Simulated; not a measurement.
## GeH/GeH (chair bilayer): band gap by G0W0 on PBEsol

Aim: the quasiparticle gap of GeH/GeH (chair bilayer), starting from PBEsol.

Program: an electronic-structure code. Level of theory: PBEsol, then G0W0 on it, plane waves, PAW. Results are calculated unless marked as measured.

### 1. The starting structure

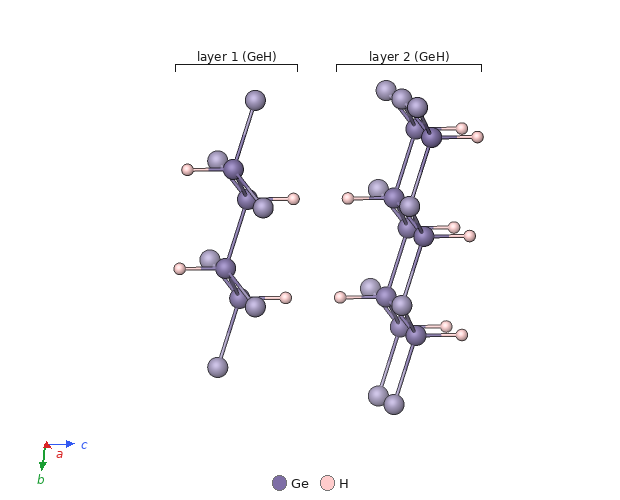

The starting structure, seen from the side, with the c axis across the page (germanium purple, hydrogen pink). 1×2×1 cells are drawn. Some periodic images of atoms are drawn too.

The cell holds 8 atoms: 4 Ge and 4 H. Its edges and angles: a = 3.990 Å, b = 3.990 Å, c = 42.200 Å, α = 90.0°, β = 90.0°, γ = 120.0°. Regions: layer 1 (GeH), 4 atoms (2 Ge and 2 H); layer 2 (GeH), 4 atoms (2 Ge and 2 H). Vacuum lies along c.

Coordinates:

```cif
data_structure
_symmetry_space_group_name_H-M 'P 1'
_symmetry_Int_Tables_number 1
_cell_length_a 3.9904
_cell_length_b 3.9904
_cell_length_c 42.2000
_cell_angle_alpha 90.000
_cell_angle_beta 90.000
_cell_angle_gamma 120.000
_cell_volume 581.93
loop_
_atom_site_label
_atom_site_type_symbol
_atom_site_fract_x
_atom_site_fract_y
_atom_site_fract_z
_atom_site_occupancy
Ge1 Ge 0.33333 0.66667 0.44154 1
Ge2 Ge 0.66667 0.33333 0.42402 1
H3 H 0.33333 0.66667 0.47826 1
H4 H 0.66667 0.33333 0.38739 1
Ge5 Ge 0.00000 0.00000 0.57598 1
Ge6 Ge 0.33333 0.66667 0.55846 1
H7 H 0.00000 0.00000 0.61261 1
H8 H 0.33333 0.66667 0.52174 1
```

The structure was relaxed with PBEsol-D3(BJ). The runs that relaxed it are not among those shown. The Coulomb interaction is cut off across the vacuum.

### 2. Bands along the symmetry lines

The cheap functional maps the bands first; the places of the edges decide which points the dearer methods must see.

This step: DFT, PBEsol, plane waves, PAW; PAW set soft_1.

input.yaml

```yaml
crystal:
  lattice:
    - [3.9903670635, 0.0, 0.0]
    - [-1.9951835318, 3.4557592474, 0.0]
    - [0.0, 0.0, 42.2]
  atoms:
    - { symbol: Ge, position: [0.3333333333, 0.6666666667, 0.4415440296] }
    - { symbol: Ge, position: [0.6666666667, 0.3333333333, 0.4240204101] }
    - { symbol: H, position: [0.3333333333, 0.6666666667, 0.478260385] }
    - { symbol: H, position: [0.6666666667, 0.3333333333, 0.387388856] }
    - { symbol: Ge, position: [0.0, 0.0, 0.5759795899] }
    - { symbol: Ge, position: [0.3333333333, 0.6666666667, 0.5584559704] }
    - { symbol: H, position: [0.0, 0.0, 0.612611144] }
    - { symbol: H, position: [0.3333333333, 0.6666666667, 0.521739615] }
  periodic: [true, true, false]
kpoints:
  mp_grid: { grid: [6, 6, 1] }
  band_path:
    path:
      - [0, 0, 0]
      - [0.5, 0, 0]
      - [0.3333333333333, 0.3333333333333, 0]
      - [0, 0, 0]
    npoints: 10
hamiltonian:
  xc: pbesol
  pseudopotentials: { kind: paw, paw: { folder: soft_1 }, xc_functional: pbe }
scf:
  occupations: { method: fermi_dirac, width: 0.02 }
  n_extra_bands: 6
output:
  eigenvalues: true
  write_density: true
  write_potential: true
  elf: true
  volumetric_format: npy
```

The run is started by

```
$ dft run input.yaml --threads 4 --pin off --max-ram 17510MiB --backend cpu --events-out ev --progress --plain --runs-dir out
```

Numbers of over 12 decimals in the logs are rounded to 6 here.

What it wrote:

```text
scf.n_extra_bands = 6 over 30 filled bands (N_el = 60.0): the run solves 36 bands
Engine: dft, aarch64-unknown-linux-gnu
Pseudopotentials: kind: paw
Pseudopotential: Ge, paw, valence charge 14, recommended cutoff 420 eV (normal), soft_1/Ge.paw
Pseudopotential: H, paw, valence charge 1, recommended cutoff 420 eV (normal), soft_1/H.paw
Functional definition: PBEsol
  exchange = pbesol_x
  correlation = pbesol_c
Crystal: 8 atoms, lattice volume = 581.927 Å³
Basis set: ecut = 420 eV, 11481 PW (Γ)
Bands: 36, of which v1, the nominal top of the filled ones, is band 30 counted from 1 (29 counted from 0)
Symmetry: 12 space group operations
Space group: P-3m1 (ITA 164), of the structure as read, at distance tolerance 8.3e-5 Å
k-points: 7 of 36
Non-local potential: Ge, projectors of the file, l = 0: 2, l = 1: 2, l = 2: 3, l = 3: 1
Non-local potential: H, projectors of the file, l = 0: 2, l = 1: 1
PAW form: soft (Blöchl's): semilocal exchange-correlation on the pseudo side does not see the compensation charge
PAW frozen core: Ge, regenerated for the run's functional, and the local potential with it (the file was generated under x = pbe(κ = 0.804, μ = 0.219515), c = pbe(β = 0.066725))
PAW one-centre angular grid: Ge, 590 points (default); XC on 64 Gauss nodes
PAW one-centre angular grid: H, 110 points (default); XC on 64 Gauss nodes
Initial density: superposition of atomic densities (neutral atoms: chi_scale 0, normalization atom)
Initial wavefunctions: pseudopotential atomic-orbital guess
Functional: x = pbesol(κ = 0.804, μ = 0.123457), c = pbesol(β = 0.046)
SCF iter   1: F=—  HF=-17076.546440 eV  |F-HF|=—  |Δ(HF+E_count)|=         —  Δρ=2.57e-2  dr2=3.30e0  ethr=3.10e-3  ⟨swp⟩=12.0  Hψ=1317  notcnv=0
preconditioner: auto → Resta (q_TF=auto, 1.868 Å⁻¹)  ε∞=1.6  [insulator: Δε(μ)=1.298 eV  Ē_g=9.226 eV  σ=0.020 eV  W_gap=1.00  n_scr=54 (ndim 8)  ℏωp=6.9 eV  f_vac=0.722  D(μ)=0.00/eV (n_scr^D=0)  ε∞_Penn≈1.6  vacuum switching on, ρ_ref=6.2e-3 e/Å³]
SCF iter   2: F=—  HF=-17075.749044 eV  |F-HF|=—  |Δ(HF+E_count)|=   7.97e-1  Δρ=1.12e-2  dr2=6.77e-1  ethr=3.10e-3  ⟨swp⟩=3.1  Hψ=414  notcnv=0  defer=9
SCF iter   3: F=—  HF=-17075.579167 eV  |F-HF|=—  |Δ(HF+E_count)|=   1.70e-1  Δρ=1.43e-3  dr2=2.94e-2  ethr=1.13e-3  ⟨swp⟩=3.6  Hψ=390  notcnv=0  defer=9
SCF iter   4: F=—  HF=-17075.576674 eV  |F-HF|=—  |Δ(HF+E_count)|=   2.49e-3  Δρ=7.69e-4  dr2=1.47e-2  ethr=4.90e-5  ⟨swp⟩=5.0  Hψ=461  notcnv=0  defer=9
SCF iter   5: F=—  HF=-17075.575343 eV  |F-HF|=—  |Δ(HF+E_count)|=   1.33e-3  Δρ=2.93e-4  dr2=1.04e-3  ethr=2.46e-5  ⟨swp⟩=3.0  Hψ=352  notcnv=0  defer=9
SCF iter   6: F=—  HF=-17075.575653 eV  |F-HF|=—  |Δ(HF+E_count)|=   3.10e-4  Δρ=7.24e-5  dr2=7.29e-5  ethr=1.73e-6  ⟨swp⟩=3.4  Hψ=523  notcnv=0  defer=9
SCF iter   7: F=—  HF=-17075.575725 eV  |F-HF|=—  |Δ(HF+E_count)|=   7.25e-5  Δρ=1.82e-5  dr2=2.14e-6  ethr=1.22e-7  ⟨swp⟩=2.4  Hψ=458  notcnv=0  defer=9
SCF iter   8: F=—  HF=-17075.575729 eV  |F-HF|=—  |Δ(HF+E_count)|=   3.11e-6  Δρ=4.35e-6  dr2=1.05e-7  ethr=3.56e-9  ⟨swp⟩=3.0  Hψ=483  notcnv=0  defer=9
SCF iter   9: F=-17075.575729 eV  HF=-17075.575729 eV  |F-HF|=8.74e-9  |Δ(HF+E_count)|=   2.31e-7  Δρ=1.44e-6  dr2=1.21e-8  ethr=1.67e-10  ⟨swp⟩=16.3  Hψ=1187  notcnv=0
SCF 1 converged in 9 iterations: F = -17075.575729 eV  dr2 = 1.21e-8
  greatest PAW one-centre occupation: 0.998 electrons in one spin orbital (limit 2), on the Ge atom at site 4 (counted from 0), in its partial waves of l = 2
NSCF: frozen V_eff on 31 k-points
WARN: The output density's exchange-correlation potential varies sharply where the density is thin. Do not read a vacuum level from v_tot or v_xc, or from such a field of the output density. On a cell that repeats whose density bears no net charge and no dipole along the vacuum's axis use v_es (v_loc + v_h of the components); under efield.dipole_correction with no amplitude use v_es + v_field, which holds any externa [...]
SCF converged after 9 iterations
Free energy (F): -17075.575729 eV
Harris-Foulkes:  -17075.575729 eV  (|F-HF|=8.74e-9)
Internal energy: -17075.575729 eV  (E = F + TS)
E sigma→0 (E₀):  -17075.575729 eV
Fermi energy:    -4.210974 eV
--- Per-component energies (eV) ---
  E_band       = -1345.734212
  E_kinetic    = 422.866707
  E_local      = -181184.371228  (includes V_loc(G=0)·N_el)
  E_nonlocal   = 884.157998
  E_hartree    = 90006.300351
  E_xc         = -317.106382
  E_vxc        = -303.252722  (∫ρ·V_xc dr)
  E_paw        = -7896.352952  (= ΣΔE_a)
  E_vpaw       = -1177.741185  (= ΣTr[D̂ρ^β])
  E_aug_tail   = -0.003511  (compensation charges beyond the density's cutoff)
  E_ewald      = 81005.261537
  E_core_change = 3.671751  (= ΣΔE_core)
  E_smearing   = -0.000000  (= −TS)
  E_closure    = 0.000000  (closes the sum)
  Σ components = -17075.575729   (vs F -17075.575729, Δ=0.00e0)
--- Band table (eV; the first three rows and the last of 7) ---
  k-point 0: bands = [... 26 lower, -4.8372, -4.8372, -4.8250, -4.8250, -3.6195, -3.4923, -1.2516 (-1.2516°), -0.6743, ... 2 higher]
  k-point 1: bands = [... 26 lower, -6.9358, -6.6923, -5.3885, -5.3745, -2.3538, -2.2638, -1.0532 (-1.0532°), -0.6530 (-0.6530°), ... 2 higher]
  k-point 2: bands = [... 26 lower, -7.8178, -7.0474, -6.1432, -6.1284, -2.8418, -2.6719, -0.9375, -0.7737, ... 2 higher]
  k-point 6: bands = [... 26 lower, -8.2843, -7.9416, -7.9416, -7.3971, -0.9417, -0.8365, -0.8365, -0.1149, ... 2 higher]
  ° read free of the cell's end (the report's vacuum.weakly_bound_levels)
```

The job ended after 8 s (4 threads of Arm Neoverse V1, shared host; peak memory 0.96 GiB).

In the SCF lines HF is the Harris–Foulkes energy and dr2 the Hartree energy of the density residual, in eV; the loop may stop once dr2 is under the threshold and the program's other checks hold. Hψ counts applications of the Hamiltonian.

Numbers from this step:

```yaml
filled_bands: 30
gap: 1.206 eV
valence_top_at: Γ
conduction_bottom_at: Γ
least_direct_gap: 1.206 eV
cell_height: 42.2 Å
thickness_between_outer_atoms: 9.504 Å
ionisation_potential_top_face: 4.825 eV
electron_affinity_top_face: 3.619 eV
```

The gap is direct, at Γ.

Electronic bands along the path, in eV, zero at the top of the highest nominally filled band:

```tsv
point	band 27	band 28	band 29	band 30	band 31	band 32	band 33	band 34
Γ	-0.01	-0.01	0.00	0.00	1.21	1.33	3.57	4.15
M	-3.11	-2.45	-1.61	-1.60	1.87	1.99	3.49	3.56
K	-3.46	-3.12	-3.12	-2.57	3.88	3.99	3.99	4.71
Γ	-0.01	-0.01	0.00	0.00	1.21	1.33	3.57	4.15
```

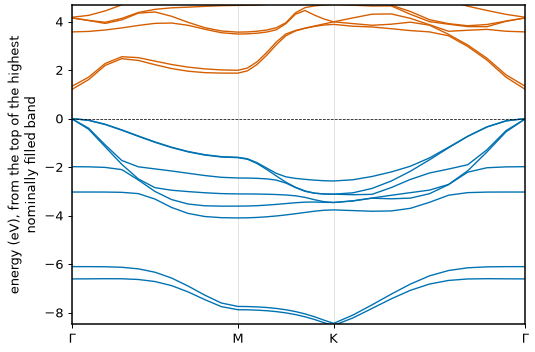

Electronic bands along the path; lines of filled and empty bands in two colours.

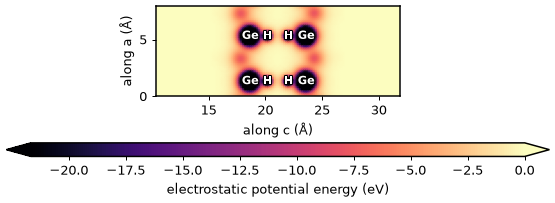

Electrostatic potential energy in the ca plane at fractional y = 0.667, with atoms of Ge and H within 0.2 Å of it. With pseudopotentials it is smooth inside the atoms' cores, unlike the true potential. The far vacuum is left out of the map.

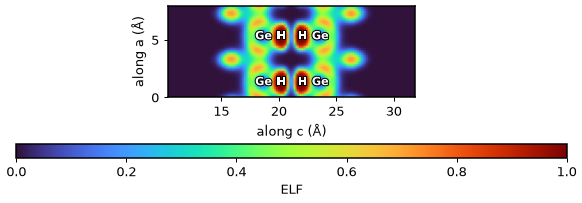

ELF in the ca plane at fractional y = 0.667, with atoms of Ge and H within 0.2 Å of it. It is the smooth field of the valence electrons, not physical close to the nuclei. The far vacuum is left out of the map.

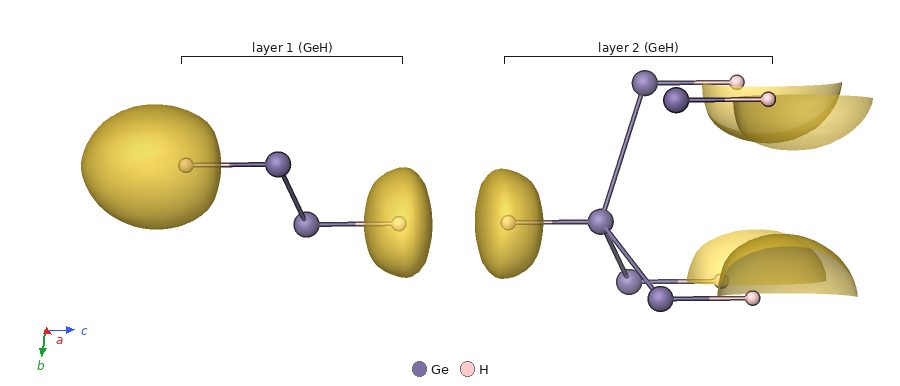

Surface of ELF = 0.85.

### 3. G0W0 on the 6×6×1 mesh

G0W0 replaces the xc potential by the self-energy, built once from these orbitals. Only a window of levels is corrected, while the sums run over the empty bands that the input names. This step takes PAW set soft_1 files.

This step: G0W0 on PBEsol, plane waves, PAW; PAW set soft_1.

input.yaml, the sections that differ from step 2:

```yaml
kpoints:
  mp_grid: { grid: [6, 6, 1] }
scf:
  occupations: { method: fixed }
  convergence: { dr2_threshold: 1.0e-10 }
gw:
  n_empty_bands: 538
  ecut_chi: 55.0
  qp_bands: [v2, c2]
  qp_kpoints: band_edges
  screening: { model: contour_deformation }
# crystal, hamiltonian: as in step 2
# output: removed
```

What it wrote:

```text
[...]
Crystal: 8 atoms, lattice volume = 581.927 Å³
Basis set: ecut = 420 eV, 11481 PW (Γ)
Bands: 38, of which v1, the nominal top of the filled ones, is band 30 counted from 1 (29 counted from 0)
Symmetry: 12 space group operations
[...]
k-points: 7 of 36
[...]
SCF iter   1: F=—  HF=-17076.543368 eV  |F-HF|=—  |Δ(HF+E_count)|=         —  Δρ=2.56e-2  dr2=3.29e0  ethr=3.10e-3  ⟨swp⟩=6.3  Hψ=1021  notcnv=0  defer=39
[...]
SCF iter  11: F=-17075.575729 eV  HF=-17075.575729 eV  |F-HF|=2.00e-10  |Δ(HF+E_count)|=  4.40e-10  Δρ=1.06e-7  dr2=4.08e-11  ethr=1.00e-12  ⟨swp⟩=19.0  Hψ=1535  notcnv=0
SCF 1 converged in 11 iterations: F = -17075.575729 eV  dr2 = 4.08e-11
[...]
NSCF: frozen V_eff on 7 k-points
G₀W₀ screening: q 1/7
[... further progress lines ...]
SCF converged after 11 iterations
Free energy (F): -17075.575729 eV
[...]
Internal energy: -17075.575729 eV  (E = F + TS)
E sigma→0 (E₀):  -17075.575729 eV
Fermi energy:    -4.825068 eV
[...]
--- Band table (eV; the first three rows and the last of 7) ---
  k-point 0: bands = [... 26 lower, -4.8372, -4.8372, -4.8251, -4.8251, -3.6195, -3.4923, -1.2516 (-1.2516°), -0.6743, ... 4 higher]
  k-point 1: bands = [... 26 lower, -6.9358, -6.6924, -5.3885, -5.3745, -2.3538, -2.2638, -1.0533 (-1.0533°), -0.6530 (-0.6530°), ... 4 higher]
  k-point 2: bands = [... 26 lower, -7.8178, -7.0474, -6.1432, -6.1285, -2.8418, -2.6719, -0.9375, -0.7737, ... 4 higher]
  k-point 6: bands = [... 26 lower, -8.2843, -7.9416, -7.9416, -7.3971, -0.9417, -0.8365, -0.8365, -0.1149, ... 4 higher]
  ° read free of the cell's end (the report's vacuum.weakly_bound_levels)
--- G₀W₀: contour deformation, 6 samples at zero and on the imaginary axis and 2 off it, 36 q-points, 538 empty bands' worth ---
  eigenvalues of the whole cell's RPA ε∞ on this k-mesh (on a slab, of 1 + 4πα/V) = 1.1803, 5.3813, 5.3813; static W/v taken at q = 0 is 0.382052
  bands read: the sum over 568 bands ends inside a degenerate multiplet in 1 slot, whose members it reads at an even weight; the widest, k=0: bands 568 to 569 (counted from 1) at 1/2 each
  gw.qp_kpoints: band_edges: 4 of 7 stored k-points solved, in 1 pass; an edge of the gap read off the rows below is read off those points alone
    valence top: of the k-points left out ik 4 came nearest to being solved in a further pass, in band 30 (counted from 1, as in the quasiparticle table): it holds the edge there only if its correction is more favourable than any solved in that band by at least 1.622 eV; those differ by 0.109 eV
    conduction bottom: of the k-points left out ik 5 came nearest to being solved in a further pass, in band 31 (counted from 1, as in the quasiparticle table): it holds the edge there only if its correction is more favourable than any solved in that band by at least 1.924 eV; those differ by 0.213 eV
    ik  band        ε_KS         Σx   Σc(E_QP)       V_xc       Z   E_QP_lin       E_QP  E_QP is
     0    29     -4.8251   -15.5065     1.0481   -14.1838  0.7197    -5.1040    -5.0997  root
     0    30     -4.8251   -15.5065     1.0481   -14.1838  0.7197    -5.1040    -5.0997  root
     0    31     -3.6195   -10.4668    -3.1040   -14.3009  0.7296    -2.8457    -2.8893  root
     0    32     -3.4923   -10.4275    -3.1412   -14.2830  0.7256    -2.7332    -2.7779  root
     1    29     -5.3885   -15.2477     1.2046   -13.7300  0.7145    -5.7073    -5.7015  root
     1    30     -5.3745   -15.2737     1.2018   -13.7608  0.7148    -5.6913    -5.6856  root
     1    31     -2.3538    -8.7605    -3.4079   -12.7793  0.7251    -1.7153    -1.7429  root
     1    32     -2.2638    -8.8631    -3.4472   -12.9285  0.7213    -1.6162    -1.6456  root
     2    29     -6.1432   -15.1957     1.5201   -13.3089  0.7067    -6.5186    -6.5100  root
     2    30     -6.1285   -15.2225     1.5171   -13.3407  0.7071    -6.5016    -6.4931  root
     2    31     -2.8418    -7.7534    -3.3457   -11.6165  0.7303    -2.3069    -2.3245  root
     2    32     -2.6719    -8.0092    -3.4010   -11.9389  0.7248    -2.1231    -2.1432  root
     3    29     -6.4359   -15.2035     1.6482   -13.1700  0.7035    -6.8307    -6.8212  root
     3    30     -6.4210   -15.2306     1.6455   -13.2018  0.7038    -6.8136    -6.8043  root
     3    31     -2.9514    -8.0926    -3.3510   -11.9766  0.7282    -2.3993    -2.4183  root
     3    32     -2.8337    -8.0627    -3.3671   -11.9439  0.7255    -2.3012    -2.3196  root
```

The job ended after 5.5 min (4 threads; peak memory 4.7 GiB; 22 min of CPU time).

Numbers from this step:

```yaml
bands_summed: 568
plane_waves_in_the_screening_matrix: 585
q_points_in_the_mesh: 36
g0w0_gap_on_the_mesh: 2.210 eV
k_of_the_valence_top: 0, 0, 0
k_of_the_conduction_bottom: 0, 0, 0
starting_gap_on_the_mesh: 1.206 eV
z_at_the_valence_top: 0.7197
z_at_the_conduction_bottom: 0.7296
least_direct_g0w0_gap_on_the_computed_points: 2.210 eV
```

The gap on the mesh goes from 1.21 eV to 2.21 eV, a correction of +1.00 eV. Between the two edge states, bare exchange in place of the xc potential would open the gap by 5.16 eV, and correlation takes back 4.15 eV.

Limits: finite bands, cutoff and mesh; coarse mesh for a sheet; no spin-orbit coupling. v1 is the top filled band, c1 the lowest empty one. Levels before and after the correction, in eV, zero at the valence-band top of each column:

```tsv
	conduction bottom	valence top
Kohn-Sham	1.21	0.00
G0W0	2.21	0.00
```

```tsv
	level	occupation	energy (eV)
Kohn-Sham	Γ v2-v1	2	0.000
Kohn-Sham	Γ c1	0	1.206
Kohn-Sham	Γ c2	0	1.333
G0W0	Γ v2-v1	2	0.000
G0W0	Γ c1	0	2.210
G0W0	Γ c2	0	2.322
```

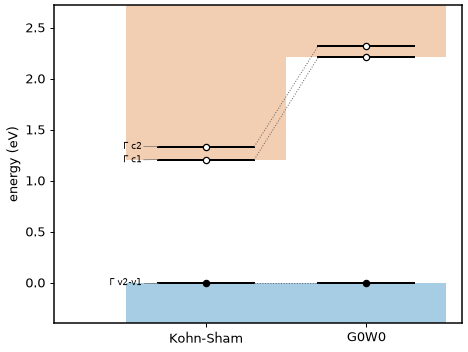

Levels before and after the correction. Shaded: valence and conduction bands. Filled marks are occupied levels, open marks empty ones.

(Part 1 of 2 ends here.)

[Paths, hosts, dates, memory and timing lines, banners, echoed tables and standing remarks are left out of the program output.]

[Logs are printed without paths, hosts, clocks, repeated set-up lines and the standing remarks that a program may print on its own settings, such as how far it seeks lower states.]

[Runs of the session that timed out or met a known fault of the program may be left out.]

[Cells called generated may have been cut or substituted from an entry of the Crystallography Open Database or the Materials Project.]

[Hosts, paths, dates, database ids (printed as entryN), source tags and the programs' standing remarks are cut or masked in the printed files.]
